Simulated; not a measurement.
# I(V) of V(100) / 5 layers MgO / V(100)

Wanted: I(V), the biased transmission and the potential profile of V(100) / 5 layers MgO / V(100).

Main program and level: unnamed code; plane-wave DFT, PBE+D3(BJ), PAW files; relaxation of a short slab with its lowest layers held; PAW set soft_1, in the first sound run; inputs show where later runs differ.

## Step 1: The structure

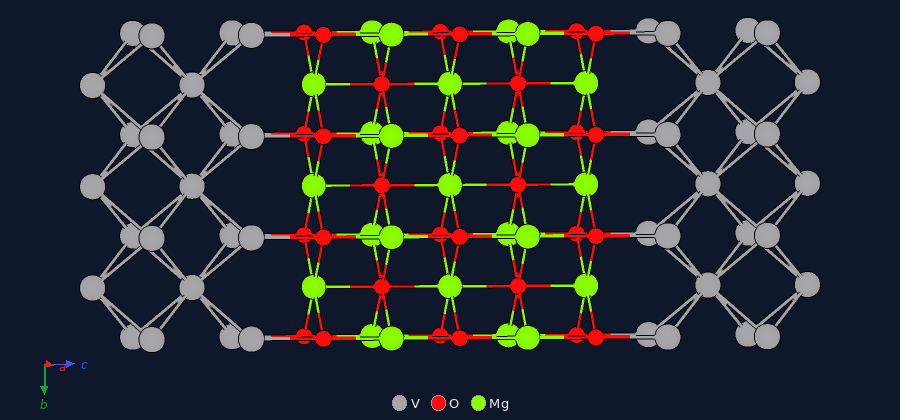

Start, viewed from the side, with the c axis across the page; vanadium grey, oxygen red, magnesium green. 1×3×1 cells are drawn. Some periodic images of atoms are drawn too.

The cell holds 18 atoms: 8 V, 5 O and 5 Mg. Cell: a = 3.026 Å, b = 3.026 Å, c = 36.750 Å, α = 90.0°, β = 90.0°, γ = 90.0°. It derives from MgO and V. Vacuum lies along c.

## Step 2: Relaxing the junction's middle

The distances at the junction aren't known in advance. A short slab of four layers a side finds them cheaply; its lowest layers are held. D3(BJ) dispersion is added in case the barrier binds weakly; it also acts between the metal's atoms, where it tends to overbind.

input.yaml reads:

```yaml
crystal:
  lattice:
    - [3.026, 0.0, 0.0]
    - [0.0, 3.026, 0.0]
    - [0.0, 0.0, 36.7498961151]
  atoms:
    - { symbol: V, position: [0.5, 0.5, 0.1632657676] }
    - { symbol: V, position: [0.0, 0.0, 0.204435952] }
    - { symbol: V, position: [0.5, 0.5, 0.2456061365] }
    - { symbol: V, position: [0.0, 0.0, 0.2867763209] }
    - { symbol: O, position: [0.0, 0.0, 0.3463763924] }
    - { symbol: Mg, position: [0.5, 0.5, 0.3463763924] }
    - { symbol: O, position: [0.5, 0.5, 0.4027799752] }
    - { symbol: Mg, position: [0.0, 0.0, 0.4027799752] }
    - { symbol: O, position: [0.0, 0.0, 0.4591835581] }
    - { symbol: Mg, position: [0.5, 0.5, 0.4591835581] }
    - { symbol: O, position: [0.5, 0.5, 0.515587141] }
    - { symbol: Mg, position: [0.0, 0.0, 0.515587141] }
    - { symbol: O, position: [0.0, 0.0, 0.5719907238] }
    - { symbol: Mg, position: [0.5, 0.5, 0.5719907238] }
    - { symbol: V, position: [0.0, 0.0, 0.6315907953] }
    - { symbol: V, position: [0.5, 0.5, 0.6727609797] }
    - { symbol: V, position: [0.0, 0.0, 0.7139311641] }
    - { symbol: V, position: [0.5, 0.5, 0.7551013485] }
kpoints:
  mp_grid: { grid: [8, 8, 1] }
hamiltonian:
  xc: pbe
  dispersion: d3bj
  pseudopotentials: { kind: paw, paw: { folder: soft_1 } }
scf:
  occupations: { method: fermi_dirac, width: 0.1 }
relax:
  f_tol: 0.03
  max_steps: 80
  constraints: [{ sites: [0, 1] }]
output:
  write_potential: true
  write_density: true
  volumetric_format: npy
```

The run is started by

```bash
dft run input.yaml --threads 4 --pin off --max-ram 15360MiB --backend cpu --events-out ev --progress --plain --runs-dir out
```

Numbers of over 12 decimals in the logs are rounded to 6 here.

Log:

```text
Warning: crystal.symmetry: narrowed to the stabiliser of the relax constraints — unitary ops 16 → 8; lowered at sites 0, 1, 16, 17 (the operations that carried what is held of a site onto what its image site leaves free; the constrained walk keeps no symmetry that its constraints do not admit)
Engine: dft, aarch64-unknown-linux-gnu
Pseudopotentials: kind: paw
Pseudopotential: V, paw, valence charge 13, recommended cutoff 420 eV (normal), soft_1/V.paw
Pseudopotential: O, paw, valence charge 6, recommended cutoff 420 eV (normal), soft_1/O.paw
Pseudopotential: Mg, paw, valence charge 10, recommended cutoff 420 eV (normal), soft_1/Mg.paw
Functional definition: PBE
  parameter kappa = 0.804
  parameter beta = 0.066725
  exchange = pbe_x(kappa = kappa, mu = beta*pi^2/3)
  correlation = pbe_c(beta = beta)
Crystal: 18 atoms, lattice volume = 336.507 Å³
Basis set: ecut = 420 eV, 6491 PW (Γ), exchange–correlation on 48×48×500 points (8 copies of the dense FFT grid, shifted against one another)
Bands: 111, of which v1, the nominal top of the filled ones, is band 92 counted from 1 (91 counted from 0)
Symmetry: 8 space group operations
k-points: 15 of 64
Non-local potential: V, projectors of the file, l = 0: 3, l = 1: 2, l = 2: 3, l = 3: 1
Non-local potential: O, projectors of the file, l = 0: 2, l = 1: 2, l = 2: 1
Non-local potential: Mg, projectors of the file, l = 0: 3, l = 1: 2, l = 2: 1
PAW form: soft (Blöchl's): semilocal exchange-correlation on the pseudo side does not see the compensation charge
PAW one-centre angular grid: V, 590 points (default); XC on 64 Gauss nodes
PAW one-centre angular grid: O, 110 points (default); XC on 64 Gauss nodes
PAW one-centre angular grid: Mg, 110 points (default); XC on 64 Gauss nodes
Initial density: superposition of atomic densities (neutral atoms: chi_scale 0, normalization atom)
Initial wavefunctions: pseudopotential atomic-orbital guess
Functional: x = pbe(κ = 0.804, μ = 0.219515), c = pbe(β = 0.066725)
SCF iter   1: F=—  HF=-35789.202941 eV  |F-HF|=—  |Δ(HF+E_count)|=         —  Δρ=1.30e-1  dr2=1.75e2  ethr=3.10e-3  ⟨swp⟩=7.3  Hψ=7063  notcnv=0
preconditioner: auto → LDOS  [metal: Δε(μ)=0.081 eV  Ē_g=7.430 eV  σ=0.100 eV  W_gap=0.20  n_scr=88 (ndim 8)  ℏωp=18.1 eV  f_vac=0.316  D(μ)=8.86/eV (n_scr^D=52)  β→1.0]
SCF iter   2: F=—  HF=-35836.218831 eV  |F-HF|=—  |Δ(HF+E_count)|=    4.70e1  Δρ=2.85e-1  dr2=2.92e3  ethr=3.10e-3  ⟨swp⟩=18.1  Hψ=15198  notcnv=0  defer=10  recentre
SCF iter   3: F=—  HF=-35775.046108 eV  |F-HF|=—  |Δ(HF+E_count)|=    6.12e1  Δρ=6.05e-2  dr2=8.43e1  ethr=3.10e-3  ⟨swp⟩=12.7  Hψ=9188  notcnv=0  defer=14
SCF iter   4: F=—  HF=-35774.917714 eV  |F-HF|=—  |Δ(HF+E_count)|=   1.28e-1  Δρ=1.92e-2  dr2=2.34e1  ethr=3.10e-3  ⟨swp⟩=8.2  Hψ=3938  notcnv=0  defer=10
SCF iter   5: F=—  HF=-35773.664711 eV  |F-HF|=—  |Δ(HF+E_count)|=    1.25e0  Δρ=9.46e-3  dr2=8.09e0  ethr=3.10e-3  ⟨swp⟩=4.2  Hψ=2761  notcnv=0  defer=3
SCF iter   6: F=—  HF=-35772.341172 eV  |F-HF|=—  |Δ(HF+E_count)|=    1.32e0  Δρ=1.48e-2  dr2=2.00e0  ethr=3.10e-3  ⟨swp⟩=3.7  Hψ=2645  notcnv=0
SCF iter   7: F=—  HF=-35771.793891 eV  |F-HF|=—  |Δ(HF+E_count)|=   5.47e-1  Δρ=7.95e-3  dr2=1.60e0  ethr=1.09e-3  ⟨swp⟩=5.0  Hψ=3357  notcnv=0  defer=4
SCF iter   8: F=—  HF=-35771.694458 eV  |F-HF|=—  |Δ(HF+E_count)|=   9.94e-2  Δρ=2.97e-3  dr2=9.07e-2  ethr=8.72e-4  ⟨swp⟩=3.3  Hψ=2339  notcnv=0  defer=1
SCF iter   9: F=—  HF=-35771.690612 eV  |F-HF|=—  |Δ(HF+E_count)|=   3.85e-3  Δρ=2.57e-3  dr2=5.69e-2  ethr=4.93e-5  ⟨swp⟩=2.6  Hψ=2345  notcnv=0
SCF iter  10: F=—  HF=-35771.687861 eV  |F-HF|=—  |Δ(HF+E_count)|=   2.75e-3  Δρ=1.12e-3  dr2=2.24e-2  ethr=3.09e-5  ⟨swp⟩=2.5  Hψ=2294  notcnv=0
SCF iter  11: F=—  HF=-35771.686701 eV  |F-HF|=—  |Δ(HF+E_count)|=   1.16e-3  Δρ=6.58e-4  dr2=6.65e-3  ethr=1.22e-5  ⟨swp⟩=2.3  Hψ=2212  notcnv=0
SCF iter  12: F=—  HF=-35771.686514 eV  |F-HF|=—  |Δ(HF+E_count)|=   1.87e-4  Δρ=2.08e-4  dr2=6.16e-4  ethr=3.61e-6  ⟨swp⟩=2.0  Hψ=2032  notcnv=0
SCF iter  13: F=—  HF=-35771.686569 eV  |F-HF|=—  |Δ(HF+E_count)|=   5.47e-5  Δρ=1.01e-4  dr2=5.07e-5  ethr=3.35e-7  ⟨swp⟩=2.3  Hψ=2327  notcnv=0
SCF iter  14: F=-35771.686596 eV  HF=-35771.686597 eV  |F-HF|=1.54e-6  |Δ(HF+E_count)|=   2.79e-5  Δρ=4.20e-5  dr2=9.66e-6  ethr=1.22e-8  ⟨swp⟩=16.4  Hψ=17287  notcnv=0
SCF 1 converged in 14 iterations: F = -35771.686596 eV  dr2 = 9.66e-6
  greatest PAW one-centre occupation: 1.000 electrons in one spin orbital (limit 2), on the Mg atom at site 9 (counted from 0), in its partial waves of l = 0
relax step   1: F+E_penalty+E_count = -35771.68659551 eV  Δ(F+E_penalty+E_count) = +0.000e0 eV  max|allowed force component| = 1.127e0 eV/Å  Δτ_max = 0.0000 Å  (14 SCF iters, dr2 threshold 2.25e-5 eV, accepted)
Initial density: handed on by an earlier stage of this run
Initial wavefunctions: those handed on with the density
SCF iter   1: F=—  HF=-35772.205785 eV  |F-HF|=—  |Δ(HF+E_count)|=         —  Δρ=2.30e-2  dr2=1.84e1  ethr=3.10e-3  ⟨swp⟩=7.7  Hψ=4756  notcnv=0
preconditioner: auto → LDOS  [metal: Δε(μ)=0.012 eV  Ē_g=6.891 eV  σ=0.100 eV  W_gap=0.03  n_scr=88 (ndim 8)  ℏωp=18.1 eV  f_vac=0.331  D(μ)=15.96/eV (n_scr^D=134)  β→1.0]
SCF iter   2: F=—  HF=-35772.071175 eV  |F-HF|=—  |Δ(HF+E_count)|=   1.35e-1  Δρ=1.53e-2  dr2=2.83e0  ethr=3.10e-3  ⟨swp⟩=2.1  Hψ=2129  notcnv=0
SCF iter   3: F=—  HF=-35771.988823 eV  |F-HF|=—  |Δ(HF+E_count)|=   8.24e-2  Δρ=3.18e-3  dr2=1.33e-1  ethr=1.54e-3  ⟨swp⟩=2.1  Hψ=2076  notcnv=0
SCF iter   4: F=—  HF=-35771.987003 eV  |F-HF|=—  |Δ(HF+E_count)|=   1.82e-3  Δρ=9.16e-4  dr2=1.58e-2  ethr=7.23e-5  ⟨swp⟩=2.3  Hψ=2146  notcnv=0
SCF iter   5: F=—  HF=-35771.986829 eV  |F-HF|=—  |Δ(HF+E_count)|=   1.75e-4  Δρ=4.18e-4  dr2=1.52e-3  ethr=8.61e-6  ⟨swp⟩=2.0  Hψ=2149  notcnv=0
SCF iter   6: F=—  HF=-35771.986831 eV  |F-HF|=—  |Δ(HF+E_count)|=   2.33e-6  Δρ=2.14e-4  dr2=2.43e-4  ethr=8.28e-7  ⟨swp⟩=2.9  Hψ=2403  notcnv=0
SCF iter   7: F=—  HF=-35771.986819 eV  |F-HF|=—  |Δ(HF+E_count)|=   1.19e-5  Δρ=1.01e-4  dr2=8.84e-5  ethr=1.32e-7  ⟨swp⟩=3.0  Hψ=2541  notcnv=0
SCF iter   8: F=-35771.986803 eV  HF=-35771.986820 eV  |F-HF|=1.75e-5  |Δ(HF+E_count)|=   1.20e-6  Δρ=5.74e-5  dr2=2.44e-5  ethr=4.31e-8  ⟨swp⟩=13.9  Hψ=16752  notcnv=0
SCF 2 converged in 8 iterations: F = -35771.986803 eV  dr2 = 2.44e-5
  greatest PAW one-centre occupation: 1.000 electrons in one spin orbital (limit 2), on the Mg atom at site 11 (counted from 0), in its partial waves of l = 0
[...]
SCF iter   9: F=-35772.197956 eV  HF=-35772.197957 eV  |F-HF|=1.40e-6  |Δ(HF+E_count)|=   3.52e-6  Δρ=2.37e-5  dr2=2.85e-6  ethr=1.18e-8  ⟨swp⟩=12.5  Hψ=15249  notcnv=0
SCF 3 converged in 9 iterations: F = -35772.197956 eV  dr2 = 2.85e-6
relax step   3: F+E_penalty+E_count = -35772.19795554 eV  Δ(F+E_penalty+E_count) = -2.112e-1 eV  max|allowed force component| = 3.792e-1 eV/Å  Δτ_max = 0.1945 Å  (9 SCF iters, dr2 threshold 2.17e-5 eV, accepted)
[...]
relax step   4: F+E_penalty+E_count = -35772.29962993 eV  Δ(F+E_penalty+E_count) = -1.017e-1 eV  max|allowed force component| = 2.226e-1 eV/Å  Δτ_max = 0.2000 Å  (9 SCF iters, dr2 threshold 3.94e-5 eV, accepted)
[...]
relax step   5: F+E_penalty+E_count = -35772.36304952 eV  Δ(F+E_penalty+E_count) = -6.342e-2 eV  max|allowed force component| = 1.200e-1 eV/Å  Δτ_max = 0.1946 Å  (9 SCF iters, dr2 threshold 1.71e-5 eV, accepted)
[...]
relax step   6: F+E_penalty+E_count = -35772.39678590 eV  Δ(F+E_penalty+E_count) = -3.374e-2 eV  max|allowed force component| = 5.509e-2 eV/Å  Δτ_max = 0.1919 Å  (10 SCF iters, dr2 threshold 4.19e-6 eV, accepted)
SCF iter   1: F=—  HF=-35772.515798 eV  |F-HF|=—  |Δ(HF+E_count)|=         —  Δρ=1.54e-2  dr2=7.65e0  ethr=3.10e-3  ⟨swp⟩=4.0  Hψ=3815  notcnv=0
preconditioner: auto → LDOS  [metal: Δε(μ)=0.002 eV  Ē_g=7.027 eV  σ=0.100 eV  W_gap=0.00  n_scr=88 (ndim 8)  ℏωp=18.1 eV  f_vac=0.354  D(μ)=14.66/eV (n_scr^D=124)  β→1.0]
SCF iter   2: F=—  HF=-35772.417471 eV  |F-HF|=—  |Δ(HF+E_count)|=   9.83e-2  Δρ=6.10e-3  dr2=4.89e-1  ethr=3.10e-3  ⟨swp⟩=1.3  Hψ=1925  notcnv=0
SCF iter   3: F=—  HF=-35772.411027 eV  |F-HF|=—  |Δ(HF+E_count)|=   6.44e-3  Δρ=4.55e-3  dr2=1.46e-1  ethr=2.66e-4  ⟨swp⟩=2.1  Hψ=2294  notcnv=0
SCF iter   4: F=—  HF=-35772.401536 eV  |F-HF|=—  |Δ(HF+E_count)|=   9.49e-3  Δρ=1.11e-3  dr2=1.76e-2  ethr=7.95e-5  ⟨swp⟩=2.0  Hψ=2252  notcnv=0
SCF iter   5: F=—  HF=-35772.401320 eV  |F-HF|=—  |Δ(HF+E_count)|=   2.16e-4  Δρ=3.88e-4  dr2=1.31e-3  ethr=9.54e-6  ⟨swp⟩=2.1  Hψ=2181  notcnv=0
SCF iter   6: F=—  HF=-35772.401315 eV  |F-HF|=—  |Δ(HF+E_count)|=   5.22e-6  Δρ=1.62e-4  dr2=2.14e-4  ethr=7.12e-7  ⟨swp⟩=2.8  Hψ=2456  notcnv=0
SCF iter   7: F=—  HF=-35772.401298 eV  |F-HF|=—  |Δ(HF+E_count)|=   1.68e-5  Δρ=4.93e-5  dr2=2.99e-5  ethr=1.16e-7  ⟨swp⟩=2.9  Hψ=2524  notcnv=0
SCF iter   8: F=—  HF=-35772.401345 eV  |F-HF|=—  |Δ(HF+E_count)|=   4.72e-5  Δρ=3.26e-5  dr2=1.20e-5  ethr=1.62e-8  ⟨swp⟩=2.4  Hψ=3110  notcnv=0
SCF iter   9: F=—  HF=-35772.401347 eV  |F-HF|=—  |Δ(HF+E_count)|=   1.89e-6  Δρ=1.66e-5  dr2=2.16e-6  ethr=6.54e-9  ⟨swp⟩=2.3  Hψ=2249  notcnv=0
SCF iter  10: F=—  HF=-35772.401347 eV  |F-HF|=—  |Δ(HF+E_count)|=   4.83e-8  Δρ=5.37e-6  dr2=1.97e-7  ethr=1.17e-9  ⟨swp⟩=2.5  Hψ=2350  notcnv=0
SCF iter  11: F=—  HF=-35772.401347 eV  |F-HF|=—  |Δ(HF+E_count)|=   1.52e-7  Δρ=3.26e-6  dr2=1.00e-7  ethr=5.43e-11  ⟨swp⟩=11.1  Hψ=12115  notcnv=0
SCF iter  12: F=-35772.401347 eV  HF=-35772.401347 eV  |F-HF|=1.25e-8  |Δ(HF+E_count)|=   7.22e-8  Δρ=1.18e-6  dr2=1.51e-8  ethr=5.43e-11  ⟨swp⟩=9.7  Hψ=10530  notcnv=0
SCF 7 converged in 12 iterations: F = -35772.401347 eV  dr2 = 1.51e-8
  greatest PAW one-centre occupation: 1.000 electrons in one spin orbital (limit 2), on the Mg atom at site 7 (counted from 0), in its partial waves of l = 0
relax step   7: F+E_penalty+E_count = -35772.40134732 eV  Δ(F+E_penalty+E_count) = -4.561e-3 eV  max|allowed force component| = 2.061e-2 eV/Å  Δτ_max = 0.0931 Å  (12 SCF iters, accepted)
NSCF: frozen V_eff on 15 k-points
the band table was solved once a step of the walk had ended and its energy, with any forces and stress, was formed, with the checks that follow a solve (7242 applications of the Hamiltonian). They found nothing against the state; the energy, forces and stress were not computed again (output.eigenvalues in the input reference)
WARN: The output density's exchange-correlation potential varies sharply where the density is thin. Do not read a vacuum level from v_tot or v_xc, or from such a field of the output density. On a cell that repeats whose density bears no net charge and no dipole along the vacuum's axis use v_es (v_loc + v_h of the components); under efield.dipole_correction with no amplitude use v_es + v_field, which holds any externa [...]
SCF converged after 12 iterations
Free energy (F): -35772.401347 eV
Harris-Foulkes:  -35772.401347 eV  (|F-HF|=1.25e-8)
Internal energy: -35771.940366 eV  (E = F + TS)
E sigma→0 (E₀):  -35772.170857 eV
Entropy (-TS):   -0.460981 eV (-25.610 meV/atom)
Fermi energy:    7.290408 eV
--- Per-component energies (eV) ---
  E_band       = -3982.569060
  E_kinetic    = 3575.461442
  E_local      = -309682.994667  (includes V_loc(G=0)·N_el)
  E_nonlocal   = 1890.770884
  E_hartree    = 152081.711901
  E_xc         = -1418.657224
  E_vxc        = -1802.406151  (∫ρ·V_xc dr)
  E_paw        = -11320.563514  (= ΣΔE_a)
  E_vpaw       = -2126.802543  (= ΣTr[D̂ρ^β])
  E_aug_tail   = 0.011623  (compensation charges beyond the density's cutoff)
  E_ewald      = 129109.424586
  E_disp       = -7.105398  (pairwise vdW)
  E_smearing   = -0.460981  (= −TS)
  E_closure    = -0.000000  (closes the sum)
  Σ components = -35772.401347   (vs F -35772.401347, Δ=0.00e0)
--- Forces (eV/Å), atoms counted from 1 ---
  atom   1  V     -0.00000000     0.00000000     1.01633388
  atom   2  V      0.00000000     0.00000000    -1.00011267
  atom   3  V      0.00000000     0.00000000    -0.01271781
  atom   4  V      0.00000000     0.00000000    -0.02061357
  atom   5  O      0.00000000     0.00000000    -0.01160019
  atom   6  Mg     0.00000000     0.00000000     0.00870531
  atom   7  O     -0.00000000     0.00000000     0.00468584
  atom   8  Mg     0.00000000     0.00000000     0.00190902
  atom   9  O      0.00000000     0.00000000     0.00669421
  atom  10  Mg    -0.00000000     0.00000000     0.00057915
  atom  11  O     -0.00000000     0.00000000     0.00240594
  atom  12  Mg     0.00000000     0.00000000     0.00571726
  atom  13  O      0.00000000     0.00000000    -0.01546112
  atom  14  Mg     0.00000000     0.00000000    -0.00453048
  atom  15  V     -0.00000000     0.00000000     0.01055003
  atom  16  V      0.00000000     0.00000000    -0.00221044
  atom  17  V      0.00000000     0.00000000     0.00224448
  atom  18  V     -0.00000000     0.00000000     0.00725226
  max |Σ_I F_I| component: 1.69e-4 eV/Å
--- Band table (eV; the first three rows and the last of 15) ---
  k-point 0: bands = [... 88 lower, 7.3958, 7.4579, 7.4579, 7.6594, 7.6594, 7.6769, 7.6769, 7.6846, ... 15 higher]
  k-point 1: bands = [... 88 lower, 7.1369, 7.2396, 7.3200, 7.4546, 7.6630, 7.6693, 7.6997, 7.7715, ... 15 higher]
  k-point 2: bands = [... 88 lower, 6.7587, 6.7667, 7.1953, 7.3349, 7.3629, 7.5146, 7.6527, 7.7357, ... 15 higher]
  k-point 14: bands = [... 88 lower, 6.5917, 6.5917, 6.6227, 6.6227, 8.5107, 8.5107, 8.5328, 8.5328, ... 15 higher]
--- Relaxed structure (7 steps of the walk, 7 accepted, 0 SCFs on fresh bases) ---
  F+E_penalty+E_count = -35772.40134732 eV   max|allowed force component| = 2.061e-2 eV/Å
  atoms:
    - { symbol: V, position: [0.5, 0.5, 0.163266] }
    - { symbol: V, position: [0.0, 0.0, 0.204436] }
    - { symbol: V, position: [0.5, 0.5, 0.244975] }
    - { symbol: V, position: [0, 0.0, 0.279518] }
    - { symbol: O, position: [0, 0.0, 0.335328] }
    - { symbol: Mg, position: [0.5, 0.5, 0.333298] }
    - { symbol: O, position: [0.5, 0.5, 0.390889] }
    - { symbol: Mg, position: [0, 0.0, 0.391258] }
    - { symbol: O, position: [0, 0.0, 0.447726] }
    - { symbol: Mg, position: [0.5, 0.5, 0.447725] }
    - { symbol: O, position: [0.5, 0.5, 0.504587] }
    - { symbol: Mg, position: [0, 0.0, 0.504211] }
    - { symbol: O, position: [0, 0.0, 0.560224] }
    - { symbol: Mg, position: [0.5, 0.5, 0.562217] }
    - { symbol: V, position: [0, 0.0, 0.615856] }
    - { symbol: V, position: [0.5, 0.5, 0.650184] }
    - { symbol: V, position: [0, 0.0, 0.691912] }
    - { symbol: V, position: [0.5, 0.5, 0.726786] }
```

It took 2.4 min on 4 threads of Arm Neoverse V2, shared host; peak memory 1.2 GiB.

This run has no spin polarisation, although V can carry a moment.

The steps of the relaxation:

```csv
step,energy less that of the first step (eV),largest force component (eV/Å)
1,0.0000,1.1266
2,-0.3002,0.5898
3,-0.5114,0.3792
4,-0.6130,0.2226
5,-0.6765,0.1200
6,-0.7102,0.0551
7,-0.7148,0.0206
```

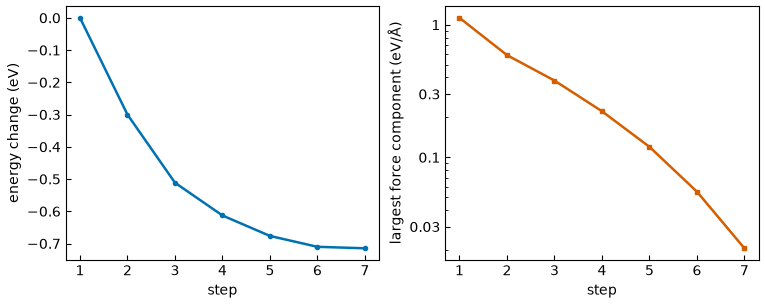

Energy and largest force along the relaxation.

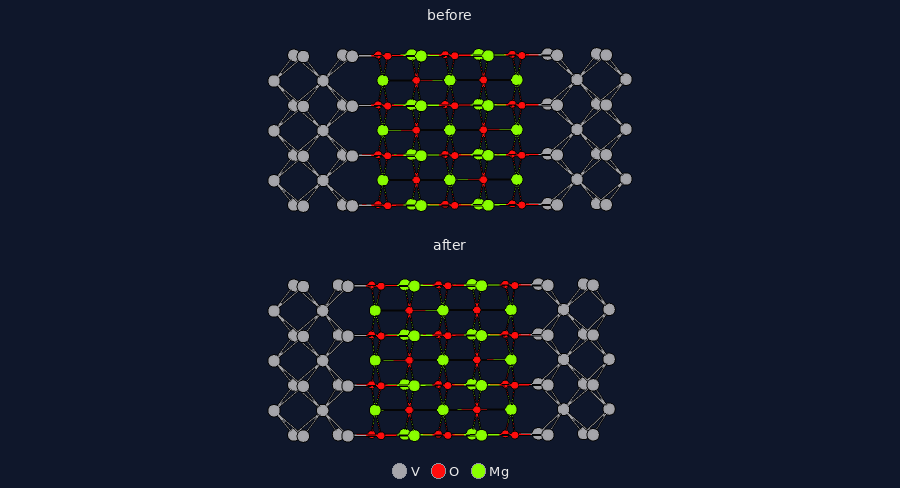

Before and after, at one scale.

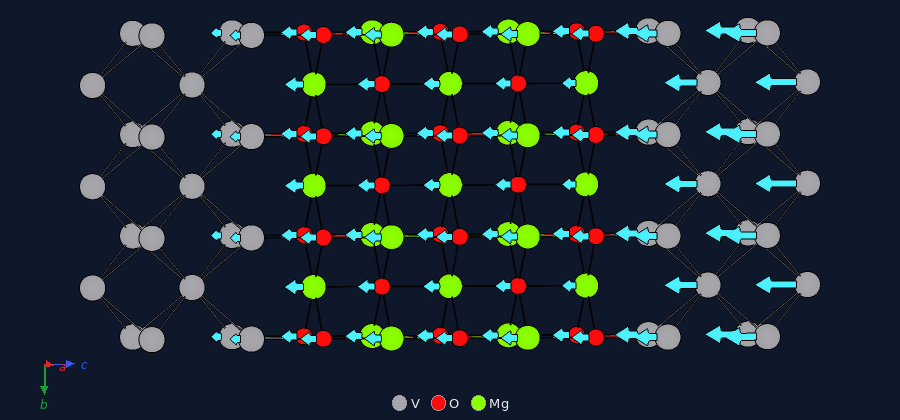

Displacements in the relaxation, exaggerated; the longest in the cell stands for 1.04 Å. 1×3×1 cells are drawn. Some periodic images of atoms are drawn too.

The atoms that moved most (Å):

```csv
atom,dx,dy,dz,length
V18,0.000,0.000,-1.041,1.041
V16,0.000,0.000,-0.830,0.830
V17,0.000,0.000,-0.809,0.809
V15,0.000,0.000,-0.578,0.578
Mg6,0.000,0.000,-0.481,0.481
O7,0.000,0.000,-0.437,0.437
O13,0.000,0.000,-0.432,0.432
Mg8,0.000,0.000,-0.423,0.423
```

Numbers from this step:

```
free energy             : -35772.4013 eV
energy at zero smearing : -35772.1709 eV
Fermi energy            : 7.290 eV
```

The largest force component on a free atom ends at 0.021 eV/Å, under the tolerance of 0.03, after 7 steps.

(Part 1 of 2 ends here.)

[Logs are printed without paths, hosts, clocks, repeated set-up lines and the standing remarks that a program may print on its own settings, such as how far it seeks lower states.]

[Hosts, paths, dates, database ids (printed as entryN), source tags and the programs' standing remarks are cut or masked in the printed files.]
